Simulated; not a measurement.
## Single-point calculation of BaTe

- system: BaTe (Fm-3m, 2 atoms in the cell)
- method: DFT, PBE, plane waves, PAW, spin-orbit coupling

The structure was built on a prototype by a generator; it need not be a known phase. Figures and captions count atoms from 1; the log counts them from 0 in places.

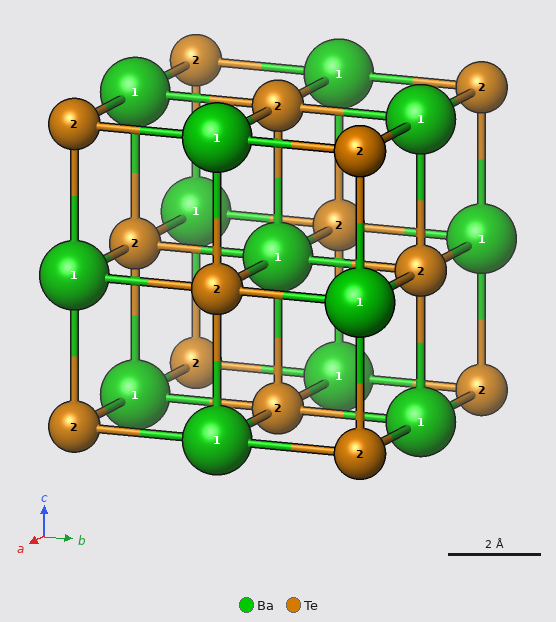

The input geometry (ball-and-stick view of the cell 4 times as large as that of the calculation, set on its symmetry axes, seen slightly off an axis; atoms are numbered from 1 in the order of the input). An atom can appear more than once, as a periodic image.

Input:
```yaml
crystal:
  lattice:
    - [0.0, 3.409999398, 3.409999398]
    - [3.409999398, 0.0, 3.409999398]
    - [3.409999398, 3.409999398, 0.0]
  atoms:
    - { symbol: Ba, position: [0.5, 0.5, 0.5] }
    - { symbol: Te, position: [0.0, 0.0, 0.0] }
basis:
  ecutwfc: 420
  ecutrho_ratio: 4
kpoints:
  mp_grid: { grid: [6, 6, 6], shift: [0.5, 0.5, 0.5] }
hamiltonian:
  xc: pbe
scf:
  occupations: { method: fermi_dirac, width: 0.3 }
output:
  forces: true
  stress: true
  write_density: true
  write_potential: true
  elf: true
  volumetric_format: npy
magnetization:
  noncollinear: true
  spin_orbit: true
```

Hardware: 4 threads of Intel Xeon (Sapphire Rapids), 32 GiB of memory available, shared host.

Launch command:
```bash
dft run input.yaml --threads 4 --pin off --max-ram 9216MiB --backend cpu --events-out ev --progress --plain --runs-dir out
```

What the program printed:
```
Warning: crystal.symmetry: narrowed to the stabiliser of the k-point mesh — unitary ops 48 → 12, anti-unitary 48 → 12; excluded 72 operations that carry a point of the 6×6×6 mesh (shift [0.5, 0.5, 0.5]) off the mesh (the run samples exactly the mesh kpoints.mp_grid names, as under crystal.symmetry.detect: false, and its converged state has the mesh's symmetry, not the crystal's; ε∞, the Born charges and the force constants of a linear response (`dielectric:` by the response, `phonons.method: dfpt`) are averaged over those of the crystal's operations that the state keeps within a tolerance, where `mesh_tensors`, `unaveraged_element` or `gamma_mean_max_change_ev_ang2` stands beside them; a row that `dielectric.field_direction` solves alone is averaged likewise, with nothing beside; a Γ-centred mesh of equal divisions is mapped onto itself by every operation and keeps the whole group, as does a half-shifted one under kpoints.further_shifts: images)
band count auto-derived: 38 (N_el = 26.0; filled up to band 26; 34 by the electrons, moments and atoms)
Engine: dft, x86_64-unknown-linux-gnu
Pseudopotentials: kind: paw_fr
Pseudopotential: Ba, paw_fr, valence charge 10, recommended cutoff 420 eV (normal), Ba.paw#standard-fr
Pseudopotential: Te, paw_fr, valence charge 16, recommended cutoff 420 eV (normal), Te.paw#standard-fr
Functional definition: PBE
  parameter kappa = 0.804
  parameter beta = 0.06672455060314922
  exchange = pbe_x(kappa = kappa, mu = beta*pi^2/3)
  correlation = pbe_c(beta = beta)
non-collinear run that drives no moment, with spin-orbit: no starting moment large enough to seed its density (crystal.atoms[].spin), no starting occupations that ask for one, no magnetisation constraint and no magnetic field, so the semilocal B_xc is pinned to zero
Crystal: 2 atoms, lattice volume = 79.304 Å³
Basis set: ecut = 420 eV, 1471 PW (Γ), exchange–correlation on 72×72×72 points (8 copies of the dense FFT grid, shifted against one another)
Bands: 38, of which v1, the nominal top of the filled ones, is band 26 counted from 1 (25 counted from 0)
Symmetry: 12 space group operations + 12 with time reversal
k-points: 28 of 216
Projection manifold: j_resolved (fully-relativistic pseudo-atomic orbitals)
Non-local potential: Ba, projectors of the file, l = 0: 3, l = 1: 4, l = 2: 4, l = 3: 4
Non-local potential: Te, projectors of the file, l = 0: 2, l = 1: 4, l = 2: 4, l = 3: 4
PAW form: soft (Blöchl's): semilocal exchange-correlation on the pseudo side does not see the compensation charge
PAW one-centre angular grid: Ba, 194 points (default); XC on 64 Gauss nodes
PAW one-centre angular grid: Te, 590 points (default); XC on 64 Gauss nodes
Initial density: superposition of atomic densities (chi_scale 0.1, normalization cell, long waves kept (reshape's long-wave potential 0.00 eV rms))
Initial wavefunctions: pseudopotential atomic-orbital guess
Functional: x = pbe(κ = 0.804, μ = 0.2195149727645171), c = pbe(β = 0.06672455060314922)
SCF iter   1: F=—  HF=-12941.115394 eV  |F-HF|=—  |Δ(HF+E_count)|=         —  Δρ=3.02e-2  dr2=1.55e0  dr2_m=0.00e0 (ungated)  ethr=3.10e-3  |M|=0.00e0 ∫|m|=0.00e0 μB  |m|>n=0.0e0 m-floor=0.0e0 τ_xc=0.0e0  β_m=0.30  ⟨swp⟩=13.5  Hψ=3814  notcnv=0
preconditioner: auto → none  [insulator: Δε(μ)=0.760 eV  Ē_g=11.865 eV  σ=0.300 eV  W_gap=0.55  n_scr=14 (ndim 8)  ℏωp=15.6 eV  f_vac=0.000  D(μ)=0.31/eV (n_scr^D=0)  ε∞_Penn≈2.7]
SCF iter   2: F=—  HF=-12940.573540 eV  |F-HF|=—  |Δ(HF+E_count)|=   5.42e-1  Δρ=1.43e-2  dr2=2.38e-1  dr2_m=0.00e0 (ungated)  ethr=3.10e-3  |M|=0.00e0 ∫|m|=0.00e0 μB  |m|>n=0.0e0 m-floor=0.0e0 τ_xc=0.0e0  β_m=0.38  ⟨swp⟩=5.2  Hψ=1331  notcnv=0
SCF iter   3: F=—  HF=-12940.521795 eV  |F-HF|=—  |Δ(HF+E_count)|=   5.17e-2  Δρ=6.23e-3  dr2=3.67e-2  dr2_m=0.00e0 (ungated)  ethr=9.16e-4  |M|=0.00e0 ∫|m|=0.00e0 μB  |m|>n=0.0e0 m-floor=0.0e0 τ_xc=0.0e0  β_m=0.64  ⟨swp⟩=3.9  Hψ=1056  notcnv=0
SCF iter   4: F=—  HF=-12940.526936 eV  |F-HF|=—  |Δ(HF+E_count)|=   5.14e-3  Δρ=6.31e-4  dr2=3.31e-4  dr2_m=0.00e0 (ungated)  ethr=1.41e-4  |M|=0.00e0 ∫|m|=0.00e0 μB  |m|>n=0.0e0 m-floor=0.0e0 τ_xc=0.0e0  β_m=0.70  ⟨swp⟩=2.0  Hψ=646  notcnv=0
SCF iter   5: F=—  HF=-12940.527139 eV  |F-HF|=—  |Δ(HF+E_count)|=   2.03e-4  Δρ=1.12e-4  dr2=1.22e-5  dr2_m=0.00e0 (ungated)  ethr=1.27e-6  |M|=0.00e0 ∫|m|=0.00e0 μB  |m|>n=0.0e0 m-floor=0.0e0 τ_xc=0.0e0  β_m=0.77  ⟨swp⟩=2.0  Hψ=792  notcnv=0
SCF iter   6: F=—  HF=-12940.527166 eV  |F-HF|=—  |Δ(HF+E_count)|=   2.69e-5  Δρ=2.36e-5  dr2=2.41e-7  dr2_m=0.00e0 (ungated)  ethr=4.68e-8  |M|=0.00e0 ∫|m|=0.00e0 μB  |m|>n=0.0e0 m-floor=0.0e0 τ_xc=0.0e0  β_m=0.83  ⟨swp⟩=2.2  Hψ=893  notcnv=0
SCF iter   7: F=-12940.527167 eV  HF=-12940.527167 eV  |F-HF|=7.19e-10  |Δ(HF+E_count)|=   4.18e-7  Δρ=1.70e-6  dr2=3.50e-9  dr2_m=0.00e0 (ungated)  ethr=3.85e-10  |M|=0.00e0 ∫|m|=0.00e0 μB  |m|>n=0.0e0 m-floor=0.0e0 τ_xc=0.0e0  ⟨swp⟩=13.9  Hψ=4547  notcnv=0
SCF 1 converged in 7 iterations: F = -12940.527167 eV  dr2 = 3.50e-9
  greatest PAW one-centre occupation: 0.997 electrons in one spin orbital (limit 2), on the Te atom at site 1 (counted from 0), in its partial waves of l = 2
```

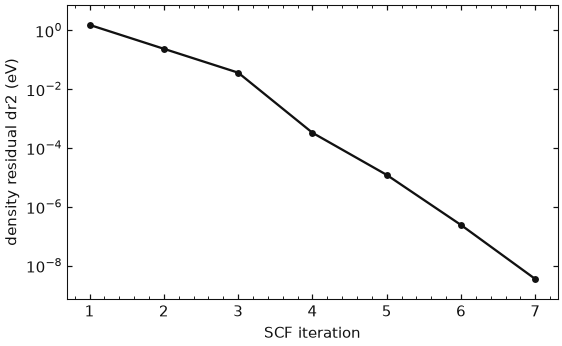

Convergence of the self-consistent field: density residual dr2 against the SCF iteration. The residual falls at every step.

```
SCF converged after 7 iterations
Magnetization: |M| = 0.0000 μB,  M = (+0.0000, +0.0000, +0.0000) μB
Absolute magnetization: 0.0000 μB (∫|m|)
  site 0: m = (+0.0000, +0.0000, +0.0000) μB, |m| = 0.0000 μB  (R = 1.41 Å)
  site 1: m = (+0.0000, +0.0000, +0.0000) μB, |m| = 0.0000 μB  (R = 1.41 Å)
Free energy (F): -12940.527167 eV
Harris-Foulkes:  -12940.527167 eV  (|F-HF|=7.19e-10)
Internal energy: -12940.469022 eV  (E = F + TS)
E sigma→0 (E₀):  -12940.498094 eV
Entropy (-TS):   -0.058145 eV (-29.072 meV/atom)
Fermi energy:    8.224071 eV
--- Per-component energies (eV) ---
  E_band       = -311.928048
  E_kinetic    = 352.077733
  E_local      = -1764.545244  (includes V_loc(G=0)·N_el)
  E_nonlocal   = -252.183636
  E_hartree    = 1006.148371
  E_xc         = -294.280149
  E_vxc        = -242.205852  (∫ρ·V_xc dr)
  E_paw        = -9896.437444  (= ΣΔE_a)
  E_vpaw       = -417.368757  (= ΣTr[D̂ρ^β])
  E_aug_tail   = -0.000206  (compensation charges beyond the density's cutoff)
  E_ewald      = -2091.248448
  E_smearing   = -0.058145  (= −TS)
  E_closure    = 0.000000  (closes the sum)
  Σ components = -12940.527167   (vs F -12940.527167, Δ=0.00e0)
--- Forces (eV/Å), atoms counted from 1 ---
  atom   1  Ba     0.00000000     0.00000000    -0.00000000
  atom   2  Te     0.00000000    -0.00000000     0.00000000
  max |Σ_I F_I| component: 5.57e-29 eV/Å
--- Stress (GPa, compression-positive) ---
        3.741049      -0.001828      -0.001828
       -0.001828       3.741049      -0.001828
       -0.001828      -0.001828       3.741049
  P = ⅓ Tr σ = 3.7410 GPa (37.410 kbar)
--- Band table (eV; the first three rows and the last of 28) ---
  k-point 0: bands = ["-28.5683", "-28.5683", "-28.5683", "-28.5683", "-27.1073", "-27.1073", "-27.1073", "-27.1073", "-27.1001", "-27.1001", "-19.4248", "-19.4248", "-6.0543", "-6.0543", "-4.0690", "-4.0690", "-4.0165", "-4.0165", "-2.3422", "-2.3422", "6.4798", "6.4798", "7.2571", "7.2571", "7.3577", "7.3577", "10.2009", "10.2009", "10.2719", "10.2719", "10.3186", "10.3186", "10.8574", "10.8574", "11.1156", "11.1156", "11.1361", "11.1361"]
  k-point 1: bands = ["-28.5683", "-28.5683", "-28.5682", "-28.5682", "-27.1073", "-27.1073", "-27.1072", "-27.1072", "-27.1001", "-27.1001", "-19.4184", "-19.4184", "-6.1015", "-6.1015", "-4.2521", "-4.2521", "-4.0288", "-4.0288", "-2.0124", "-2.0124", "5.8595", "5.8595", "6.5590", "6.5590", "6.9816", "6.9816", "10.2757", "10.2757", "10.5598", "10.5598", "11.0050", "11.0050", "11.2965", "11.2965", "12.3689", "12.3689", "12.5143", "12.5143"]
  k-point 2: bands = ["-28.5683", "-28.5683", "-28.5682", "-28.5682", "-27.1074", "-27.1074", "-27.1072", "-27.1072", "-27.1000", "-27.1000", "-19.4084", "-19.4084", "-6.1764", "-6.1764", "-4.4525", "-4.4525", "-4.0394", "-4.0394", "-1.5840", "-1.5840", "5.0892", "5.0892", "6.0186", "6.0186", "6.3980", "6.3980", "10.7520", "10.7520", "11.4516", "11.4516", "12.1213", "12.1213", "12.6785", "12.6785", "13.1996", "13.1996", "14.3098", "14.3098"]
  k-point 27: bands = ["-28.5683", "-28.5683", "-28.5682", "-28.5682", "-27.1074", "-27.1074", "-27.1072", "-27.1072", "-27.1000", "-27.1000", "-19.4031", "-19.4031", "-6.1978", "-6.1978", "-4.4791", "-4.4791", "-4.0789", "-4.0789", "-1.5530", "-1.5530", "5.0478", "5.0478", "5.9658", "5.9658", "6.2868", "6.2868", "11.1382", "11.1382", "11.6987", "11.6987", "12.1264", "12.1264", "13.0425", "13.0425", "13.6847", "13.6847", "14.2967", "14.2967"]
```

File rho_z.tsv:
```
# z_ang	rho[e/angstrom^3]	m_x[e/angstrom^3]	m_y[e/angstrom^3]	m_z[e/angstrom^3]	m_norm[e/angstrom^3]
# format = dft-planar-average/11
# lattice	0.000000000	3.409999398	3.409999398
# lattice	3.409999398	0.000000000	3.409999398
# lattice	3.409999398	3.409999398	0.000000000
# sites	2
# site	56	3.409999398	3.409999398	3.409999398
# site	52	0.000000000	0.000000000	0.000000000
0.000000	7.739358e-1	0.000000e0	0.000000e0	0.000000e0	0.000000e0
0.133957	7.422884e-1	0.000000e0	0.000000e0	0.000000e0	0.000000e0
0.267915	6.556510e-1	0.000000e0	0.000000e0	0.000000e0	0.000000e0
0.401872	5.358710e-1	0.000000e0	0.000000e0	0.000000e0	0.000000e0
0.535830	4.108336e-1	0.000000e0	0.000000e0	0.000000e0	0.000000e0
0.669787	3.053852e-1	0.000000e0	0.000000e0	0.000000e0	0.000000e0
0.803745	2.336237e-1	0.000000e0	0.000000e0	0.000000e0	0.000000e0
0.937702	1.958153e-1	0.000000e0	0.000000e0	0.000000e0	0.000000e0
1.071659	1.823498e-1	0.000000e0	0.000000e0	0.000000e0	0.000000e0
1.205617	1.831994e-1	0.000000e0	0.000000e0	0.000000e0	0.000000e0
1.339574	1.937118e-1	0.000000e0	0.000000e0	0.000000e0	0.000000e0
1.473532	2.112279e-1	0.000000e0	0.000000e0	0.000000e0	0.000000e0
1.607489	2.311086e-1	0.000000e0	0.000000e0	0.000000e0	0.000000e0
1.741447	2.482355e-1	0.000000e0	0.000000e0	0.000000e0	0.000000e0
1.875404	2.594081e-1	0.000000e0	0.000000e0	0.000000e0	0.000000e0
2.009361	2.643061e-1	0.000000e0	0.000000e0	0.000000e0	0.000000e0
2.143319	2.650802e-1	0.000000e0	0.000000e0	0.000000e0	0.000000e0
2.277276	2.643569e-1	0.000000e0	0.000000e0	0.000000e0	0.000000e0
2.411234	2.639023e-1	0.000000e0	0.000000e0	0.000000e0	0.000000e0
2.545191	2.643569e-1	0.000000e0	0.000000e0	0.000000e0	0.000000e0
2.679149	2.650802e-1	0.000000e0	0.000000e0	0.000000e0	0.000000e0
2.813106	2.643061e-1	0.000000e0	0.000000e0	0.000000e0	0.000000e0
2.947063	2.594081e-1	0.000000e0	0.000000e0	0.000000e0	0.000000e0
3.081021	2.482355e-1	0.000000e0	0.000000e0	0.000000e0	0.000000e0
3.214978	2.311086e-1	0.000000e0	0.000000e0	0.000000e0	0.000000e0
3.348936	2.112279e-1	0.000000e0	0.000000e0	0.000000e0	0.000000e0
3.482893	1.937118e-1	0.000000e0	0.000000e0	0.000000e0	0.000000e0
3.616851	1.831994e-1	0.000000e0	0.000000e0	0.000000e0	0.000000e0
3.750808	1.823498e-1	0.000000e0	0.000000e0	0.000000e0	0.000000e0
3.884765	1.958153e-1	0.000000e0	0.000000e0	0.000000e0	0.000000e0
4.018723	2.336237e-1	0.000000e0	0.000000e0	0.000000e0	0.000000e0
4.152680	3.053852e-1	0.000000e0	0.000000e0	0.000000e0	0.000000e0
4.286638	4.108336e-1	0.000000e0	0.000000e0	0.000000e0	0.000000e0
4.420595	5.358710e-1	0.000000e0	0.000000e0	0.000000e0	0.000000e0
4.554553	6.556510e-1	0.000000e0	0.000000e0	0.000000e0	0.000000e0
4.688510	7.422884e-1	0.000000e0	0.000000e0	0.000000e0	0.000000e0
```

Key numbers:

```tsv
quantity	value
outcome	converged
space group (tolerance 0.01 Å)	Fm-3m (225)
electrons treated	26
free energy	−12940.5272 eV
Fermi energy	8.224 eV
net moment of the cell	0.00 μB
integrated absolute moment	0.00 μB
pressure	3.74 GPa
largest force (length of the vector)	under 0.001 eV/Å
wall time	3.7 s (CPU time 14 s)
peak memory	0.75 GiB
```

Remarks:

Settings chosen away from the usual ones: scf.occupations.method = "fermi_dirac", scf.occupations.width = 0.3, kpoints.mp_grid.shift = [0.5, 0.5, 0.5]. These settings are looser than, or depart from, a standard set-up, so the numbers are not reference values for this system. Warnings of the run: the k-point mesh lowers the symmetry that the run can use.
